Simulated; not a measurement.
## Geometry relaxation of BH₄O₂F₃ (part 1 of 2)

BH₄O₂F₃, computed with RKS PBE/def2-SVP.

The input holds or restrains some coordinates. It belongs to a series of runs on one base structure; here: pulled along the bonds that form and break, towards end A.

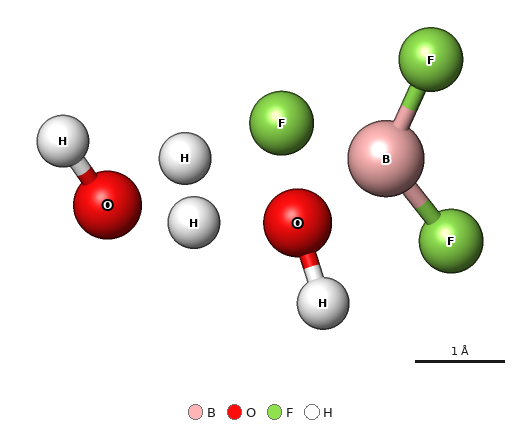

The structure as given in the input (ball-and-stick view, seen at a tilt). Bond lengths as drawn: B–F 1.30 to 1.31 Å and H–O 0.96 Å.

**Input file**
```yaml
crystal:
  periodic: [false, false, false]
  atoms:
    - { symbol: B, position_ang: [-1.0083, 0.6085, -0.6191] }
    - { symbol: O, position_ang: [0.2107, -0.5619, -1.0481] }
    - { symbol: F, position_ang: [-0.8374, 1.7178, -1.2848] }
    - { symbol: F, position_ang: [-2.1709, 0.0028, -0.5624] }
    - { symbol: H, position_ang: [0.3557, 0.217, 1.3379] }
    - { symbol: F, position_ang: [-0.5493, 0.9213, 0.9652] }
    - { symbol: H, position_ang: [0.8742, -0.7459, 0.0283] }
    - { symbol: O, position_ang: [1.286, -0.6417, 1.2294] }
    - { symbol: H, position_ang: [-0.2664, -1.3721, -1.2389] }
    - { symbol: H, position_ang: [2.1058, -0.1458, 1.1924] }
basis:
  gaussian: { orbitals: def2-SVP }
hamiltonian:
  xc: pbe
relax:
  f_tol: 0.15
  max_steps: 25
  restrain:
    - { distance: [0, 5], at: 2.71, k: 30.0 }
    - { distance: [4, 7], at: 2.27, k: 30.0 }
    - { distance: [6, 1], at: 2.27, k: 30.0 }
    - { distance: [0, 1], at: 1.5, k: 30.0 }
    - { distance: [4, 5], at: 0.88, k: 30.0 }
    - { distance: [6, 7], at: 0.97, k: 30.0 }
```

Launch command:
```bash
dft run input.yaml --threads 2 --pin off --max-ram 3072MiB --backend cpu --events-out ev --progress --plain --runs-dir out
```

**Output**
```
The last accepted step is kept in [file] (removed where the run ends without a failure and the disk answers)
Engine: dft, x86_64-unknown-linux-gnu
Functional definition: PBE
  parameter kappa = 0.804
  parameter beta = 0.06672455060314922
  exchange = pbe_x(kappa = kappa, mu = beta*pi^2/3)
  correlation = pbe_c(beta = beta)
1116 factors; their error is unknown
mean field evaluation 1: about -12959.1248 eV, gradient 7.4e1 eV
mean field evaluation 2: about -12939.5246 eV, gradient 1.3e2 eV
mean field evaluation 4: about -12967.7317 eV, gradient 5.9e0 eV
mean field evaluation 8: about -12967.7845 eV, gradient 1.6e-1 eV
mean field evaluation 16: about -12967.7355 eV, gradient 1.9e-4 eV
mean field -12967.73548022 eV, -476.5554890514 hartree, gradient 3.1e-5 eV, S^2 0.000000; 0 other end points of the search recorded, 0 dependent functions left out
the calculation of the forces begins
reference -12967.73551099 eV, -476.5554901822 hartree; 26, 26 occupied and 78, 78 virtual orbitals, 1116 factors
relax step   1: F+E_penalty+E_count = -12967.73548022 eV  Δ(F+E_penalty+E_count) = +0.000e0 eV  max|allowed force component| = 2.740e0 eV/Å  E_restraint = 49.56453089 eV  max|allowed force component, restraints' pulls added| = 3.408e1 eV/Å  Δτ_max = 0.0000 Å  (27 SCF iters, accepted)
  distance B 0 - F 5 = 1.6788 Å
  distance H 4 - O 7 = 1.2707 Å
  distance H 6 - O 1 = 1.2778 Å
  distance B 0 - O 1 = 1.7435 Å
  distance H 4 - F 5 = 1.2058 Å
  distance H 6 - O 7 = 1.2740 Å
these checks for a lower state are left out or cut short: starts, cluster_reference, orbital_swaps, neighbouring_geometries, increment
1116 factors; their error is unknown
mean field -12967.65920690 eV, -476.5526860584 hartree, gradient 8.3e-6 eV, S^2 0.000000; 0 other end points of the search recorded, 0 dependent functions left out
[... from here on the field's lines of each further geometry are left out, up to the last ...]
relax step   2: F+E_penalty+E_count = -12967.65920690 eV  Δ(F+E_penalty+E_count) = +7.627e-2 eV  max|allowed force component| = 2.565e0 eV/Å  E_restraint = 20.37214661 eV  max|allowed force component, restraints' pulls added| = 2.103e1 eV/Å  Δτ_max = 0.1948 Å  (33 SCF iters, accepted)
relax step   3: F+E_penalty+E_count = -12967.59910296 eV  Δ(F+E_penalty+E_count) = +6.010e-2 eV  max|allowed force component| = 4.702e0 eV/Å  E_restraint = 5.20450637 eV  max|allowed force component, restraints' pulls added| = 9.938e0 eV/Å  Δτ_max = 0.1949 Å  (31 SCF iters, accepted)
relax step   4: F+E_penalty+E_count = -12967.61585369 eV  Δ(F+E_penalty+E_count) = -1.675e-2 eV  max|allowed force component| = 2.059e0 eV/Å  E_restraint = 0.23837801 eV  max|allowed force component, restraints' pulls added| = 1.959e0 eV/Å  Δτ_max = 0.1999 Å  (33 SCF iters, accepted)
relax step   5: F+E_penalty+E_count = -12967.62451191 eV  Δ(F+E_penalty+E_count) = -8.658e-3 eV  max|allowed force component| = 1.621e0 eV/Å  E_restraint = 0.12021972 eV  max|allowed force component, restraints' pulls added| = 1.260e0 eV/Å  Δτ_max = 0.1949 Å  (33 SCF iters, accepted)
relax step   6: F+E_penalty+E_count = -12967.74061870 eV  Δ(F+E_penalty+E_count) = -1.161e-1 eV  max|allowed force component| = 1.843e0 eV/Å  E_restraint = 0.08760608 eV  max|allowed force component, restraints' pulls added| = 4.592e-1 eV/Å  Δτ_max = 0.2000 Å  (33 SCF iters, accepted)
relax step   7: F+E_penalty+E_count = -12967.78632950 eV  Δ(F+E_penalty+E_count) = -4.571e-2 eV  max|allowed force component| = 1.455e0 eV/Å  E_restraint = 0.09696705 eV  max|allowed force component, restraints' pulls added| = 3.418e-1 eV/Å  Δτ_max = 0.2000 Å  (32 SCF iters, accepted)
relax step   8: F+E_penalty+E_count = -12967.80947728 eV  Δ(F+E_penalty+E_count) = -2.315e-2 eV  max|allowed force component| = 1.669e0 eV/Å  E_restraint = 0.09788849 eV  max|allowed force component, restraints' pulls added| = 1.309e-1 eV/Å  Δτ_max = 0.1642 Å  (32 SCF iters, accepted)
relax step   9: F+E_penalty+E_count = -12967.79811048 eV  Δ(F+E_penalty+E_count) = +1.137e-2 eV  max|allowed force component| = 1.872e0 eV/Å  E_restraint = 0.12539532 eV  max|allowed force component, restraints' pulls added| = 2.097e0 eV/Å  Δτ_max = 0.1951 Å  (33 SCF iters, rejected (line search))
relax step  10: F+E_penalty+E_count = -12967.80923193 eV  Δ(F+E_penalty+E_count) = +2.453e-4 eV  max|allowed force component| = 1.688e0 eV/Å  E_restraint = 0.09293377 eV  max|allowed force component, restraints' pulls added| = 3.091e-1 eV/Å  Δτ_max = 0.0935 Å  (27 SCF iters, accepted)
relax step  11: F+E_penalty+E_count = -12967.82186863 eV  Δ(F+E_penalty+E_count) = -1.264e-2 eV  max|allowed force component| = 1.745e0 eV/Å  E_restraint = 0.10522045 eV  max|allowed force component, restraints' pulls added| = 7.784e-1 eV/Å  Δτ_max = 0.0971 Å  (27 SCF iters, accepted)
relax step  12: F+E_penalty+E_count = -12967.83815262 eV  Δ(F+E_penalty+E_count) = -1.628e-2 eV  max|allowed force component| = 1.780e0 eV/Å  E_restraint = 0.10080357 eV  max|allowed force component, restraints' pulls added| = 1.023e-1 eV/Å  Δτ_max = 0.1500 Å  (27 SCF iters, accepted)
relax step  13: F+E_penalty+E_count = -12967.83499128 eV  Δ(F+E_penalty+E_count) = +3.161e-3 eV  max|allowed force component| = 1.793e0 eV/Å  E_restraint = 0.09777718 eV  max|allowed force component, restraints' pulls added| = 7.896e-1 eV/Å  Δτ_max = 0.1951 Å  (28 SCF iters, rejected (line search))
relax step  14: F+E_penalty+E_count = -12967.84409610 eV  Δ(F+E_penalty+E_count) = -5.943e-3 eV  max|allowed force component| = 1.807e0 eV/Å  E_restraint = 0.10139202 eV  max|allowed force component, restraints' pulls added| = 1.573e-1 eV/Å  Δτ_max = 0.0954 Å  (28 SCF iters, accepted)
relax step  15: F+E_penalty+E_count = -12967.85046406 eV  Δ(F+E_penalty+E_count) = -6.368e-3 eV  max|allowed force component| = 1.804e0 eV/Å  E_restraint = 0.10285889 eV  max|allowed force component, restraints' pulls added| = 3.747e-1 eV/Å  Δτ_max = 0.0956 Å  (28 SCF iters, accepted)
relax step  16: F+E_penalty+E_count = -12967.85194572 eV  Δ(F+E_penalty+E_count) = -1.482e-3 eV  max|allowed force component| = 1.871e0 eV/Å  E_restraint = 0.10147642 eV  max|allowed force component, restraints' pulls added| = 7.510e-1 eV/Å  Δτ_max = 0.1463 Å  (27 SCF iters, accepted)
relax step  17: F+E_penalty+E_count = -12967.87863944 eV  Δ(F+E_penalty+E_count) = -2.669e-2 eV  max|allowed force component| = 1.977e0 eV/Å  E_restraint = 0.10552947 eV  max|allowed force component, restraints' pulls added| = 5.330e-2 eV/Å  Δτ_max = 0.1915 Å  (27 SCF iters, accepted)
relax step  18: F+E_penalty+E_count = -12967.87051805 eV  Δ(F+E_penalty+E_count) = +8.121e-3 eV  max|allowed force component| = 2.144e0 eV/Å  E_restraint = 0.09935615 eV  max|allowed force component, restraints' pulls added| = 3.667e-1 eV/Å  Δτ_max = 0.1970 Å  (28 SCF iters, rejected (line search))
the calculation of the forces begins
reference -12967.88265192 eV, -476.5608975116 hartree; 26, 26 occupied and 78, 78 virtual orbitals, 1116 factors
relax step  19: F+E_penalty+E_count = -12967.88262044 eV  Δ(F+E_penalty+E_count) = -3.981e-3 eV  max|allowed force component| = 2.011e0 eV/Å  E_restraint = 0.10517461 eV  max|allowed force component, restraints' pulls added| = 9.471e-2 eV/Å  Δτ_max = 0.0960 Å  (27 SCF iters, accepted)
  distance B 0 - F 5 = 2.7038 Å
  distance H 4 - O 7 = 2.2542 Å
  distance H 6 - O 1 = 2.2655 Å
  distance B 0 - O 1 = 1.4294 Å
  distance H 4 - F 5 = 0.9210 Å
  distance H 6 - O 7 = 0.9761 Å
1116 factors; their error is unknown
mean field evaluation 160: about -12967.9273 eV, gradient 7.9e-1 eV
```

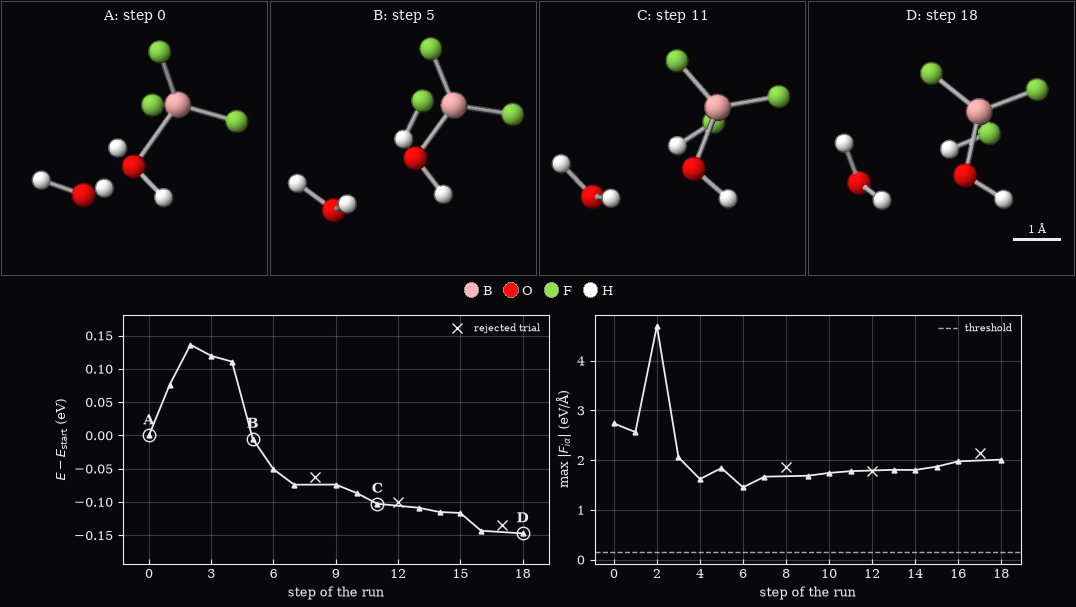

Frames of the restrained relaxation (ball-and-stick view, seen at a tilt) above the curves, on which the letters mark them (the first geometry is step 0 here and step 1 in the log).

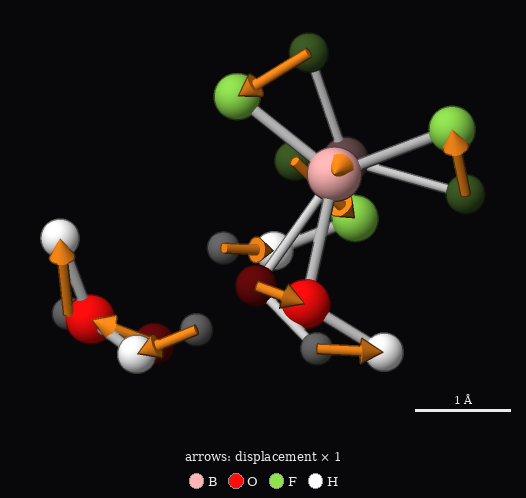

Start (faint) and end (solid) with the displacements as orange arrows, at true length (ball-and-stick view, seen at a tilt). The two geometries are laid on each other by the best rigid fit. Over 18 geometry steps the energy falls by 0.147 eV. The largest force component goes from 2.7 to 2 eV/Å. The line search rejected the trial steps at points 8, 12, 17 (counted from 0) and went back. F6 moves most after the best rigid fit: 1.10 Å. Largest moves by element: F 1.10 Å, H 0.97 Å, O 0.75 Å, B 0.46 Å. Among the contacts that change: B1–O2 1.744 → 1.429 Å, H7–O8 1.274 → 0.976 Å, H5–F6 1.206 → 0.921 Å, B1–F3 1.305 → 1.329 Å. New bonds form: H5–F6 (1.21 → 0.92 Å), H7–O8 (1.27 → 0.98 Å). Among the angles that change: O2–B1–F4 108.7° → 121.7°, O2–B1–F3 110.7° → 117.4°, B1–O2–H9 105.6° → 110.0°. (Atoms are counted from 1 in the order of the input.)

```
mean field -12967.88262044 eV, -476.5608963546 hartree, gradient 4.9e-6 eV, S^2 0.000000; 1 other end points of the search recorded, 0 dependent functions left out
the calculation of the forces begins
reference -12967.88265192 eV, -476.5608975116 hartree; 26, 26 occupied and 78, 78 virtual orbitals, 1116 factors
Total energy: -12967.88265192 eV, -476.5608975116 hartree
Atom 0 at    -0.821284     0.429625    -1.029078 Å, force     0.718275    -2.011308     0.172308 eV/Å
Atom 1 at    -0.324187    -0.910456    -1.042090 Å, force    -0.639234     1.976832     0.096059 eV/Å
Atom 2 at     0.070741     1.412753    -0.960782 Å, force     0.002266     0.000425    -0.004489 eV/Å
Atom 3 at    -2.111543     0.696688    -1.192781 Å, force     0.017074     0.013871    -0.003241 eV/Å
Atom 4 at    -0.152150     0.257319     1.768481 Å, force     1.597124    -0.389065    -0.019913 eV/Å
Atom 5 at    -1.044788     0.459091     1.665313 Å, force    -1.154163     0.255032    -0.306506 eV/Å
Atom 6 at     1.474564    -0.918256     0.335273 Å, force    -0.123471    -0.044599    -0.171439 eV/Å
Atom 7 at     1.883789    -0.345433     1.011466 Å, force    -0.364627     0.276915     0.231207 eV/Å
Atom 8 at    -1.067318    -1.541435    -1.053294 Å, force    -0.006418     0.016610    -0.008759 eV/Å
Atom 9 at     2.092277     0.460104     0.497391 Å, force    -0.046825    -0.094714     0.014774 eV/Å
Dipole moment:     0.059179    -0.299720    -0.315184 e Å
```

**Trajectory as extended XYZ (Å, eV, eV/Å), 19 frames, from step=1 to step=19**
```
10
Properties=species:S:1:pos:R:3:forces:R:3 step=1 energy=-12967.73548
B    -1.0083    0.6085   -0.6191    2.7397  -1.7016   1.4378
O     0.2107   -0.5619   -1.0481   -0.5956   2.1891   1.4514
F    -0.8374    1.7178   -1.2848    0.2359   0.9424  -0.6124
F    -2.1709    0.0028   -0.5624   -1.0478  -0.5644  -0.0068
H     0.3557    0.2170    1.3379    1.3278  -1.2071  -0.4304
F    -0.5493    0.9213    0.9652   -0.4024  -0.1988  -1.1670
H     0.8742   -0.7459    0.0283    0.0068   0.2213   0.4115
O     1.2860   -0.6417    1.2294   -2.5342   0.5362  -0.8556
H    -0.2664   -1.3721   -1.2389   -0.4872  -0.7511  -0.1448
H     2.1058   -0.1458    1.1924    0.7571   0.5341  -0.0837
10
Properties=species:S:1:pos:R:3:forces:R:3 step=2 energy=-12967.65921
B    -1.0145    0.5449   -0.7775    2.5200  -2.5655  -0.7148
O     0.1111   -0.5071   -1.1755   -1.3918   2.4386   1.3554
F    -0.8450    1.7329   -1.3080    0.0632   0.5082   0.1028
F    -2.1964   -0.0042   -0.5765   -0.5716   0.0115   0.2545
H     0.2353    0.3236    1.3711   -0.0291  -0.1945  -0.1437
F    -0.5168    0.9710    1.1370    0.3499  -0.5561  -0.5091
H     0.9816   -0.7663    0.1895    1.1538   0.0947   1.7047
O     1.3981   -0.7672    1.2064   -2.1654   0.2922  -1.7272
H    -0.2887   -1.3842   -1.2550   -0.4402  -0.3030  -0.0079
H     2.1352   -0.1434    1.1885    0.5112   0.2740  -0.3148
10
Properties=species:S:1:pos:R:3:forces:R:3 step=3 energy=-12967.59910
B    -1.0293    0.4761   -0.9593    1.4530  -1.4108  -0.5809
O     0.0240   -0.4605   -1.2870   -1.1802   1.1388   0.6032
F    -0.8446    1.7419   -1.3006   -0.0767  -0.0864   0.0986
F    -2.2054   -0.0015   -0.5681   -0.1801   0.1412  -0.0240
H     0.1250    0.4340    1.4075    4.7019  -4.5959   1.1609
F    -0.4943    1.0167    1.2832   -4.5206   4.2475  -1.1174
H     1.0875   -0.8038    0.3236   -0.6796   0.1245  -2.2213
O     1.4927   -0.8770    1.1711    0.6327   0.4419   2.1834
H    -0.2944   -1.3858   -1.2521   -0.1396   0.2576   0.0313
H     2.1390   -0.1401    1.1815   -0.0108  -0.2586  -0.1338
```

Timing: the PBE/def2-SVP relaxation behind this (10 atoms in its input) took 11 s (wall time) on 2 threads of AMD EPYC 9R45 (Zen 5), with a peak memory of 0.16 GiB. The host was shared, and the program was a development build.
